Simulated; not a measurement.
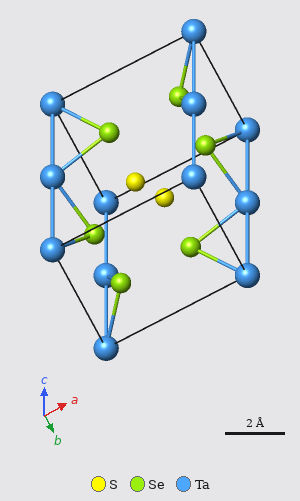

Starting frame of a dynamics run of a 10-atom cell of TaSe3S. The picture is a ball-and-stick view of the simulation cell, seen from a free direction. Bonds to atoms that aren't drawn are left out.

These are results of DFT, PAW plane waves, PBE, not measurements.

Input
```yaml
crystal:
  lattice:
    - [6.897152, 0.0, 0.0]
    - [-3.448576, 5.973109, 0.0]
    - [0.0, 0.0, 5.786918]
  atoms:
    - { symbol: S, position: [0.3333, 0.6667, 0.75] }
    - { symbol: S, position: [0.6666, 0.3333, 0.25] }
    - { symbol: Se, position: [0.1686, 0.3372, 0.25] }
    - { symbol: Se, position: [0.8314, 0.1686, 0.75] }
    - { symbol: Se, position: [0.6628, 0.8314, 0.25] }
    - { symbol: Se, position: [0.8314, 0.6628, 0.75] }
    - { symbol: Se, position: [0.1686, 0.8314, 0.25] }
    - { symbol: Se, position: [0.3372, 0.1686, 0.75] }
    - { symbol: Ta, position: [0.0, 0.0, 0.0] }
    - { symbol: Ta, position: [0.0, 0.0, 0.5] }
kpoints:
  mp_grid: { grid: [3, 3, 3] }
magnetization:
  spin_polarized: false
scf:
  occupations: { method: cold, width: 0.15 }
hamiltonian:
  pseudopotentials: { kind: paw }
  xc: pbe
basis:
  ecutwfc: 420
md:
  timestep: 1.0
  n_steps: 30
  ensemble: nvt_langevin
  temperature: 600.0
  initial_velocities: maxwell_boltzmann
  seed: 416230
```

Launched with:
```bash
dft run input.yaml --threads 2 --pin off --max-ram 2560MiB --backend cpu --events-out ev --progress --plain --runs-dir out
```

Q: What does the trajectory do?

A: The mean temperature in the second half is 539 K (standard deviation 24 K). The potential energy still changes at the end, so equilibrium isn't shown. The potential energy in the second half lies on average 23.1 meV per atom below the first frame. Root-mean-square distances from the starting positions over the second half, with the common drift of all atoms taken out: S 0.20 Å, Se 0.08 Å, Ta 0.08 Å. The run lasts only 30 fs, too short to tell vibration from diffusion.

Along the run (each row but the first and the last is the mean over the interval that it begins):

| time (fs) | potential energy (meV/atom) | T (K) |
| --- | --- | --- |
| 0.0 | 0.0 | 540 |
| 5.0 | -2.6 | 662 |
| 10.0 | -8.1 | 596 |
| 15.0 | -14.3 | 547 |
| 20.0 | -21.9 | 544 |
| 25.0 | -30.6 | 532 |
| 30.0 | -35.8 | 507 |

The paths of the atoms, magnified 2 times:

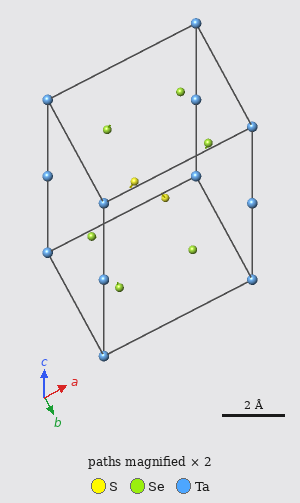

Time and hardware: the run behind this (10 atoms in its input) took 8.6 min of wall time on 2 threads of Arm Neoverse N1. The host was shared, and the program was a development build.
